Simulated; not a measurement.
# AlIn5Sb6: further runs on a relaxed guess

The task, for AlIn5Sb6: compute bands, density of states and charges, tighten the relaxation and test it by its phonons.

Computed with an electronic-structure code (DFT PBE, scalar-relativistic, plane waves, PAW, unless a step's input says otherwise).

2 further runs of the same task are left out: 1 that didn't finish, 1 set aside as unsound or not needed. Runs told in other sessions of the task aren't counted.

## (1) The system as given

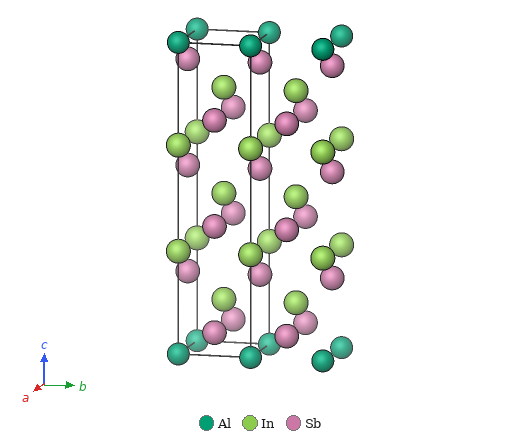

Start, viewed slightly off an axis; aluminium teal, indium green, antimony pink. 1×2×1 cells are drawn. Atoms on the faces are drawn again on the opposite ones.

Structure file:

```cif
data_structure
_symmetry_space_group_name_H-M 'P-4m2'
_symmetry_Int_Tables_number 115
_cell_length_a 4.6399
_cell_length_b 4.6399
_cell_length_c 19.7088
_cell_angle_alpha 90.000
_cell_angle_beta 90.000
_cell_angle_gamma 90.000
_cell_volume 424.30
loop_
_atom_site_label
_atom_site_type_symbol
_atom_site_symmetry_multiplicity
_atom_site_Wyckoff_symbol
_atom_site_fract_x
_atom_site_fract_y
_atom_site_fract_z
_atom_site_occupancy
Al1 Al 1 a 0.00000 0.00000 0.00000 1
In1 In 2 e 0.00000 0.00000 0.67018 1
In2 In 2 f 0.50000 0.50000 0.84021 1
In3 In 1 c 0.50000 0.50000 0.50000 1
Sb1 Sb 2 g 0.50000 0.00000 0.92591 1
Sb2 Sb 2 g 0.50000 0.00000 0.24475 1
Sb3 Sb 2 g 0.00000 0.50000 0.41490 1
```

It is the end of an earlier relaxation with the same method, from a generated guess; it needn't be the stable form of this composition. At a tolerance of 0.05 Å it has space group P-4m2 (No. 115); it has 35.36 Å³/atom, an uncorrected energy of -0.13 eV/atom over the elements.

## (2) Bands, states and charges

input.yaml reads:

```yaml
crystal:
  lattice:
    - [4.6398508, 0.0, 0.0]
    - [0.0, 4.6398508, 0.0]
    - [0.0, 0.0, 19.7088151]
  atoms:
    - { symbol: Al, position: [0.0, 0.0, 0.0] }
    - { symbol: In, position: [0.0, 0.0, 0.670185] }
    - { symbol: In, position: [0.5, 0.5, 0.840214] }
    - { symbol: In, position: [0.5, 0.5, 0.159786] }
    - { symbol: In, position: [0.0, 0.0, 0.329815] }
    - { symbol: In, position: [0.5, 0.5, 0.5] }
    - { symbol: Sb, position: [0.5, 0.0, 0.925909] }
    - { symbol: Sb, position: [0.0, 0.5, 0.074091] }
    - { symbol: Sb, position: [0.5, 0.0, 0.244755] }
    - { symbol: Sb, position: [0.0, 0.5, 0.4149] }
    - { symbol: Sb, position: [0.5, 0.0, 0.5851] }
    - { symbol: Sb, position: [0.0, 0.5, 0.755245] }
basis:
  ecutwfc: 420
kpoints:
  mp_grid: { grid: [8, 8, 2] }
  band_path:
    path:
      - [[0.0, 0.0, 0.0], [0.0, 0.5, 0.0], [0.5, 0.5, 0.0], [0.0, 0.0, 0.0], [0.0, 0.0, 0.5], [0.0, 0.5, 0.5], [0.5, 0.5, 0.5], [0.0, 0.0, 0.5]]
      - [[0.0, 0.5, 0.0], [0.0, 0.5, 0.5]]
      - [[0.5, 0.5, 0.0], [0.5, 0.5, 0.5]]
    npoints: 10
hamiltonian:
  xc: pbe
scf:
  occupations: { method: gaussian, width: 0.1 }
  n_extra_bands: 30
output:
  forces: true
  stress: true
  eigenvalues: true
  populations: true
  dos: { projected: true, de: 0.02, nscf_kmesh: { grid: [10, 10, 3] } }
  bader: false
  write_density: true
  write_potential: true
  elf: true
  volumetric_format: npy
```

The run is started by

```bash
> dft run input.yaml --threads 4 --pin off --max-ram 8192MiB --backend cpu --events-out ev --progress --plain --runs-dir out
```

Standard output:

```text
Warning: RAYON_NUM_THREADS=4 ignored (pool sized by the plan → 4); use --threads N
scf.n_extra_bands = 30 over 79 filled bands (N_el = 158.0): the run solves 109 bands
Engine: dft, x86_64-unknown-linux-gnu
Pseudopotentials: kind: paw
Pseudopotential: Al, paw, valence charge 3, recommended cutoff 420 eV (normal), Al.paw
Pseudopotential: In, paw, valence charge 13, recommended cutoff 420 eV (normal), In.paw
Pseudopotential: Sb, paw, valence charge 15, recommended cutoff 420 eV (normal), Sb.paw
Functional definition: PBE
  parameter kappa = 0.804
  parameter beta = 0.06672455060314922
  exchange = pbe_x(kappa = kappa, mu = beta*pi^2/3)
  correlation = pbe_c(beta = beta)
Crystal: 12 atoms, lattice volume = 424.296 Å³
Basis set: ecut = 420 eV, 8297 PW (Γ), exchange–correlation on 64×64×270 points (8 copies of the dense FFT grid, shifted against one another)
Bands: 109, of which v1, the nominal top of the filled ones, is band 79 counted from 1 (78 counted from 0)
Symmetry: 8 space group operations
Space group: P-4m2 (ITA 115), of the structure as read, at distance tolerance 7.5e-5 Å
k-points: 30 of 128
Non-local potential: Al, projectors of the file, l = 0: 2, l = 1: 2, l = 2: 1
Non-local potential: In, projectors of the file, l = 0: 2, l = 1: 2, l = 2: 2, l = 3: 2
Non-local potential: Sb, projectors of the file, l = 0: 2, l = 1: 2, l = 2: 2, l = 3: 2
PAW form: soft (Blöchl's): semilocal exchange-correlation on the pseudo side does not see the compensation charge
PAW one-centre angular grid: Al, 110 points (default); XC on 64 Gauss nodes
PAW one-centre angular grid: In, 590 points (default); XC on 64 Gauss nodes
PAW one-centre angular grid: Sb, 590 points (default); XC on 64 Gauss nodes
Initial density: superposition of atomic densities (neutral atoms: chi_scale 0, normalization atom), corrected by the library's trained network
Initial wavefunctions: pseudopotential atomic-orbital guess
Functional: x = pbe(κ = 0.804, μ = 0.2195149727645171), c = pbe(β = 0.06672455060314922)
SCF iter   1: F=—  HF=-67435.203719 eV  |F-HF|=—  |Δ(HF+E_count)|=         —  Δρ=1.71e-3  dr2=3.08e-2  ethr=1.77e-3  ⟨swp⟩=6.9  Hψ=13764  notcnv=0  defer=233
preconditioner: auto → LDOS  [insulator: Δε(μ)=0.447 eV  Ē_g=14.020 eV  σ=0.100 eV  W_gap=0.71  n_scr=94 (ndim 8)  ℏωp=17.8 eV  f_vac=0.110  D(μ)=0.32/eV (n_scr^D=2)  ε∞_Penn≈2.6  β→1.0]
SCF iter   2: F=—  HF=-67435.201128 eV  |F-HF|=—  |Δ(HF+E_count)|=   2.59e-3  Δρ=1.86e-3  dr2=4.90e-2  ethr=1.95e-5  ⟨swp⟩=2.0  Hψ=5403  notcnv=0  defer=622
SCF iter   3: F=—  HF=-67435.190633 eV  |F-HF|=—  |Δ(HF+E_count)|=   1.05e-2  Δρ=5.64e-4  dr2=2.57e-2  ethr=1.95e-5  ⟨swp⟩=2.0  Hψ=4080  notcnv=0  defer=622
SCF iter   4: F=—  HF=-67435.188095 eV  |F-HF|=—  |Δ(HF+E_count)|=   2.54e-3  Δρ=2.77e-4  dr2=8.08e-4  ethr=1.63e-5  ⟨swp⟩=1.9  Hψ=3030  notcnv=0  defer=586
SCF iter   5: F=—  HF=-67435.187882 eV  |F-HF|=—  |Δ(HF+E_count)|=   2.13e-4  Δρ=7.29e-5  dr2=4.63e-5  ethr=5.11e-7  ⟨swp⟩=2.3  Hψ=4761  notcnv=0  defer=493
SCF iter   6: F=—  HF=-67435.188015 eV  |F-HF|=—  |Δ(HF+E_count)|=   1.33e-4  Δρ=3.44e-5  dr2=2.75e-5  ethr=2.93e-8  ⟨swp⟩=2.0  Hψ=4949  notcnv=0  defer=318
SCF iter   7: F=—  HF=-67435.188010 eV  |F-HF|=—  |Δ(HF+E_count)|=   5.44e-6  Δρ=8.64e-6  dr2=5.63e-7  ethr=1.74e-8  ⟨swp⟩=2.0  Hψ=4507  notcnv=0  defer=318
SCF iter   8: F=—  HF=-67435.188010 eV  |F-HF|=—  |Δ(HF+E_count)|=   5.04e-8  Δρ=2.73e-6  dr2=1.06e-7  ethr=6.33e-11  ⟨swp⟩=19.4  Hψ=27372  notcnv=0
SCF iter   9: F=-67435.188010 eV  HF=-67435.188010 eV  |F-HF|=2.56e-8  |Δ(HF+E_count)|=   9.31e-8  Δρ=1.61e-6  dr2=4.37e-8  ethr=6.33e-11  ⟨swp⟩=8.2  Hψ=17622  notcnv=0
SCF 1 converged in 9 iterations: F = -67435.188010 eV  dr2 = 4.37e-8
NSCF: frozen V_eff on 93 k-points
NSCF: frozen V_eff on 42 k-points
SCF converged after 9 iterations
Free energy (F): -67435.188010 eV
Harris-Foulkes:  -67435.188010 eV  (|F-HF|=2.56e-8)
Internal energy: -67435.186391 eV  (E = F + TS)
E sigma→0 (E₀):  -67435.187200 eV
Entropy (-TS):   -0.001619 eV (-0.135 meV/atom)
Fermi energy:    6.500767 eV
--- Per-component energies (eV) ---
  E_band       = -1614.903661
  E_kinetic    = 2474.390843
  E_local      = -18894.738388  (includes V_loc(G=0)·N_el)
  E_nonlocal   = 4022.334504
  E_hartree    = 8189.468908
  E_xc         = -1942.138047
  E_vxc        = -1096.708421  (∫ρ·V_xc dr)
  E_paw        = -48700.159704  (= ΣΔE_a)
  E_vpaw       = -4499.132603  (= ΣTr[D̂ρ^β])
  E_aug_tail   = 0.000118  (compensation charges beyond the density's cutoff)
  E_ewald      = -12584.344625
  E_smearing   = -0.001619  (= −TS)
  E_closure    = 0.000000  (closes the sum)
  Σ components = -67435.188010   (vs F -67435.188010, Δ=0.00e0)
--- Forces (eV/Å), atoms counted from 1 ---
  atom   1  Al     0.00000000     0.00000000     0.00000000
  atom   2  In    -0.00000000     0.00000000    -0.00014055
  atom   3  In     0.00000000     0.00000000     0.00033535
  atom   4  In     0.00000000     0.00000000    -0.00033535
  atom   5  In    -0.00000000     0.00000000     0.00014055
  atom   6  In    -0.00000000     0.00000000     0.00000000
  atom   7  Sb     0.00000000     0.00000000    -0.00137194
  atom   8  Sb     0.00000000     0.00000000     0.00137194
  atom   9  Sb     0.00000000     0.00000000     0.00038304
  atom  10  Sb     0.00000000     0.00000000    -0.00006707
  atom  11  Sb     0.00000000     0.00000000     0.00006707
  atom  12  Sb     0.00000000     0.00000000    -0.00038304
  max |Σ_I F_I| component: 7.35e-28 eV/Å
--- Stress (GPa, compression-positive) ---
        0.002302       0.000000       0.000000
        0.000000       0.002302       0.000000
        0.000000       0.000000      -0.000208
  P = ⅓ Tr σ = 0.0015 GPa (0.015 kbar)
--- Band table (eV; the first three rows and the last of 30) ---
  k-point 0: bands = ["-21.9981", "-21.9981", "-21.9977", "-21.9977", "-21.9972", "-21.9972", "-21.9971", "-21.9969", "-21.9968", "-21.9968", "-21.9965", "-21.9961", "-21.9875", "-21.9875", "-21.9873", "-21.9864", "-21.9863", "-21.9862", "-21.9861", "-21.9860", "-21.9833", "-21.9831", "-21.9827", "-21.9823", "-21.9718", "-21.9718", "-21.9688", "-21.9674", "-21.9655", "-21.9648", "-8.0531", "-8.0420", "-8.0263", "-8.0113", "-7.9999", "-7.9893", "-7.9893", "-7.9830", "-7.9830", "-7.9739", "-7.9739", "-7.9649", "-7.9649", "-7.9582", "-7.9582", "-7.9356", "-7.9327", "-7.9294", "-7.9257", "-7.9250", "-7.9239", "-7.9235", "-7.9224", "-7.9211", "-7.9202", "-3.9031", "-3.6135", "-3.5684", "-2.7978", "-2.7808", "-2.1526", "0.8421", "1.8186", "2.0033", "3.8427", "4.0578", "4.2620", "4.2620", "4.6872", "4.6872", "4.8338", "4.8338", "5.6239", "5.6239", "5.7480", "5.7480", "6.1347", "6.3815", "6.4602", "6.4602", "7.5788", "7.6330", "7.9567", "7.9930", "8.2549", "8.2664", "8.5962", "8.7366", "8.8083", "8.9000", "9.4335", "9.4335", "9.4601", "10.5847", "10.5847", "10.6326", "10.6326", "12.2178", "12.4870", "12.5700", "12.6805", "12.6805", "12.7287", "12.7287", "13.0447", "13.3839", "13.7454", "13.7779", "13.8373"]
  k-point 1: bands = ["-21.9981", "-21.9981", "-21.9977", "-21.9977", "-21.9973", "-21.9973", "-21.9971", "-21.9969", "-21.9968", "-21.9968", "-21.9965", "-21.9961", "-21.9875", "-21.9875", "-21.9873", "-21.9864", "-21.9863", "-21.9862", "-21.9861", "-21.9860", "-21.9833", "-21.9831", "-21.9827", "-21.9823", "-21.9718", "-21.9718", "-21.9688", "-21.9674", "-21.9655", "-21.9648", "-8.0532", "-8.0418", "-8.0267", "-8.0110", "-8.0000", "-7.9893", "-7.9893", "-7.9829", "-7.9829", "-7.9740", "-7.9740", "-7.9648", "-7.9648", "-7.9583", "-7.9583", "-7.9355", "-7.9330", "-7.9291", "-7.9259", "-7.9250", "-7.9239", "-7.9234", "-7.9224", "-7.9211", "-7.9202", "-3.8534", "-3.7895", "-3.2511", "-3.2178", "-2.3558", "-2.3557", "1.0781", "1.2341", "2.7750", "2.9776", "4.2749", "4.2749", "4.5804", "4.5804", "4.9703", "5.0975", "5.0975", "5.2069", "5.2373", "5.2373", "6.1475", "6.1475", "6.2659", "6.2659", "7.2315", "7.4712", "7.6247", "7.7026", "8.0518", "8.0959", "8.2376", "8.3069", "8.9186", "8.9720", "9.1752", "9.2461", "9.7782", "9.7782", "9.7946", "9.7946", "11.5947", "11.5947", "11.6551", "11.6551", "12.2766", "12.5110", "12.6317", "12.7357", "13.5415", "13.5830", "13.7021", "13.7021", "13.7446", "13.7446"]
  k-point 2: bands = ["-21.9981", "-21.9980", "-21.9978", "-21.9977", "-21.9974", "-21.9973", "-21.9970", "-21.9969", "-21.9969", "-21.9967", "-21.9963", "-21.9960", "-21.9876", "-21.9875", "-21.9871", "-21.9862", "-21.9862", "-21.9861", "-21.9860", "-21.9860", "-21.9833", "-21.9831", "-21.9827", "-21.9824", "-21.9719", "-21.9719", "-21.9688", "-21.9675", "-21.9654", "-21.9647", "-8.0507", "-8.0402", "-8.0251", "-8.0104", "-7.9981", "-7.9925", "-7.9881", "-7.9850", "-7.9824", "-7.9760", "-7.9740", "-7.9674", "-7.9657", "-7.9610", "-7.9594", "-7.9338", "-7.9313", "-7.9284", "-7.9255", "-7.9252", "-7.9243", "-7.9231", "-7.9229", "-7.9218", "-7.9212", "-3.8172", "-3.5348", "-3.4895", "-2.7481", "-2.7353", "-2.1489", "0.8725", "1.7134", "1.8899", "3.4260", "3.5818", "4.0014", "4.3368", "4.4321", "4.5662", "4.7585", "4.9031", "4.9768", "5.6432", "5.6704", "5.7362", "5.7691", "6.1104", "6.4086", "7.3043", "7.7253", "8.0273", "8.0917", "8.1444", "8.1675", "8.5523", "8.9392", "9.0640", "9.2223", "9.2996", "9.4712", "9.5217", "9.8821", "10.4969", "10.5516", "10.6451", "10.7852", "11.7416", "11.7925", "12.2719", "12.3489", "12.7024", "12.7989", "12.8945", "13.4190", "13.4987", "13.8685", "13.8728", "13.9527"]
  k-point 29: bands = ["-21.9991", "-21.9991", "-21.9985", "-21.9984", "-21.9977", "-21.9976", "-21.9969", "-21.9969", "-21.9943", "-21.9943", "-21.9940", "-21.9940", "-21.9892", "-21.9865", "-21.9852", "-21.9852", "-21.9850", "-21.9850", "-21.9844", "-21.9844", "-21.9835", "-21.9835", "-21.9832", "-21.9832", "-21.9746", "-21.9704", "-21.9689", "-21.9689", "-21.9636", "-21.9636", "-8.0559", "-8.0559", "-8.0509", "-8.0509", "-8.0064", "-8.0064", "-7.9663", "-7.9663", "-7.9606", "-7.9606", "-7.9589", "-7.9585", "-7.9575", "-7.9561", "-7.9556", "-7.9396", "-7.9394", "-7.9366", "-7.9359", "-7.9340", "-7.9211", "-7.9200", "-7.9194", "-7.9173", "-7.9173", "-2.2524", "-2.2524", "-2.0888", "-2.0888", "-2.0756", "-2.0756", "0.8527", "0.8845", "0.8911", "0.9034", "0.9692", "0.9796", "3.7566", "3.8236", "3.9608", "3.9608", "4.1738", "4.1895", "4.2389", "4.2566", "4.2566", "4.2903", "4.2903", "4.3087", "7.9373", "8.1569", "8.1916", "8.2206", "8.2206", "8.2800", "8.2800", "8.4526", "9.7975", "9.9955", "10.4347", "10.4347", "10.5736", "10.5736", "11.3191", "11.3980", "13.4819", "13.4819", "13.5109", "13.5383", "13.5383", "13.5976", "13.6198", "13.6461", "14.0331", "15.1586", "15.1676", "15.2854", "15.2914", "15.3115"]
--- Löwdin populations: 12 sites ---
  site symbol       q [e]
     0     Al      2.9598
     1     In     13.0304
     2     In     13.0319
     3     In     13.0319
     4     In     13.0304
     5     In     13.0309
     6     Sb     14.9592
     7     Sb     14.9592
     8     Sb     14.9298
     9     Sb     14.9307
    10     Sb     14.9307
    11     Sb     14.9298
  spilling = 0.001552 (of n_electrons = 158.000000)
```

It took 2 min on 4 threads of Intel Xeon Platinum 8488C (Sapphire Rapids), shared host; peak memory 3.1 GiB.

By site:

```csv
atom,Löwdin electrons
Al1,2.96
In2,13.03
In3,13.03
In4,13.03
In5,13.03
In6,13.03
Sb7,14.96
Sb8,14.96
Sb9,14.93
Sb10,14.93
Sb11,14.93
Sb12,14.93
```

The Löwdin counts miss 0.25 of the 158 electrons, which the atomic orbitals do not span, so they are no charges.

From bands.tsv, the levels nearest the Fermi level at the path's corners, in eV from the Fermi level:

```tsv
point	band 76	band 77	band 78	band 79	band 80	band 81	band 82	band 83
Γ	-0.75	-0.37	-0.12	-0.04	-0.04	1.08	1.13	1.46
X	-0.89	-0.89	-0.87	-0.87	0.93	0.95	1.01	1.02
M	-2.15	-2.10	-2.10	-2.06	1.15	1.38	1.38	1.43
Γ	-0.75	-0.37	-0.12	-0.04	-0.04	1.08	1.13	1.46
Z	-0.35	-0.35	-0.23	-0.23	0.73	0.97	1.12	1.20
R	-0.89	-0.89	-0.87	-0.86	0.42	0.51	1.51	1.68
A	-2.24	-2.21	-2.21	-2.19	1.44	1.66	1.69	1.72
Z	-0.35	-0.35	-0.23	-0.23	0.73	0.97	1.12	1.20
X	-0.89	-0.89	-0.87	-0.87	0.93	0.95	1.01	1.02
R	-0.89	-0.89	-0.87	-0.86	0.42	0.51	1.51	1.68
M	-2.15	-2.10	-2.10	-2.06	1.15	1.38	1.38	1.43
A	-2.24	-2.21	-2.21	-2.19	1.44	1.66	1.69	1.72
```

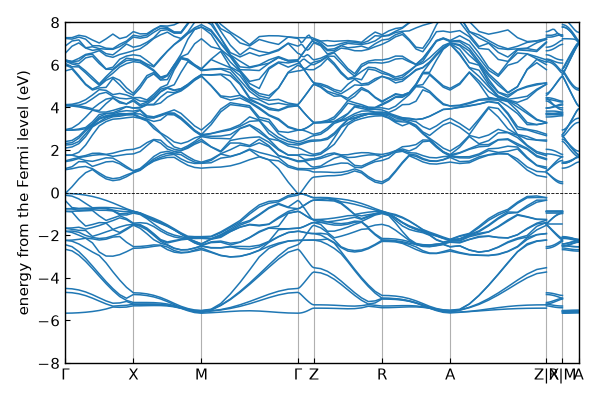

Bands along the path. Deeper bands lie below the window drawn.

Counts of states by energy window (eV from the Fermi level), total and by projection:

```
from  to  total  Al 3p  In 5s  In 5p  Sb 5s  Sb 5p
  -8  -7   0.00   0.00   0.00   0.00   0.00   0.00
  -7  -6   0.00   0.00   0.00   0.00   0.00   0.00
  -6  -5   6.71   0.07   2.91   0.31   0.26   2.74
  -5  -4   3.40   0.06   1.06   0.22   0.36   1.39
  -4  -3   1.38   0.05   0.35   0.11   0.19   0.59
  -3  -2   9.73   0.74   0.29   2.74   0.17   5.64
  -2  -1  11.19   0.47   0.19   3.02   0.11   7.27
  -1   0   3.59   0.07   0.03   0.77   0.02   2.65
   0   1   0.63   0.03   0.17   0.12   0.10   0.18
   1   2   8.36   0.51   1.74   1.72   0.85   2.74
   2   3   6.58   0.47   0.81   2.10   0.63   1.76
   3   4  10.20   0.82   0.36   4.83   0.42   2.35
   4   5  10.24   0.74   0.25   4.02   0.23   2.57
   5   6   8.08   0.48   0.17   2.71   0.30   1.73
```

Below -8 eV lie 122 or so more states.

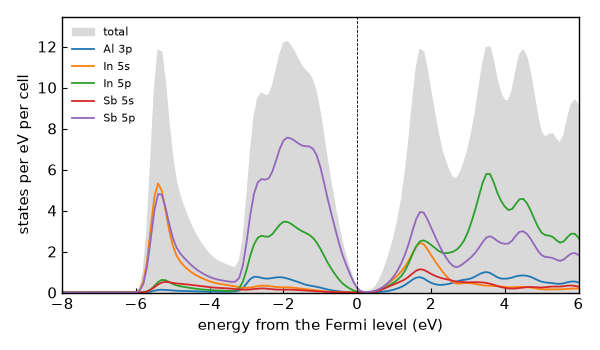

Total and projected density of states, smoothed over about 0.40 eV.

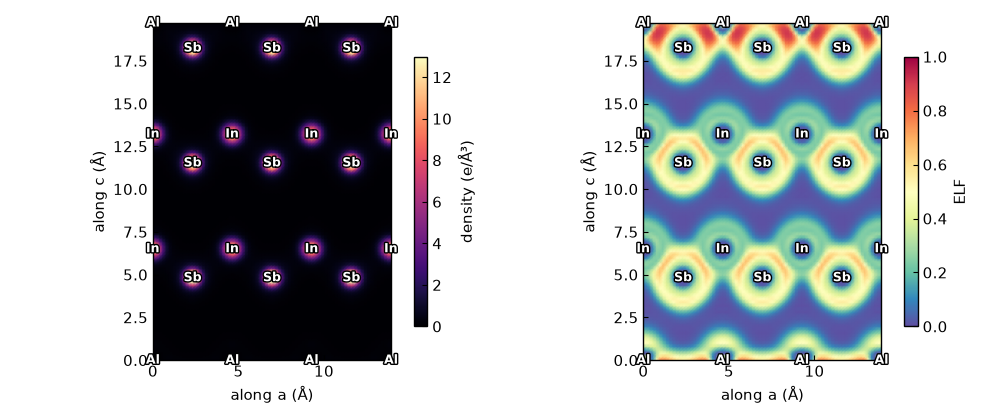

Density (left) and ELF (right) in a lattice plane of the grid's cell (edges 4.64 and 19.71 Å, at 0.000 of the third edge), which holds Al and In and Sb. Only atoms in the plane are labelled; the density scale stops at 12.98 e/Å³. Both are smooth fields of the valence electrons: close to the nuclei they are not physical.

The highest ELF values outside the cores: 0.91 on the Al–Sb line, 1.0 Å from Al; 0.67 on the Sb–In line, 1.3 Å from Sb; 0.66 beside Sb, off the lines to its neighbours, 1.4 Å from Sb.

[end of part 1 of 3]
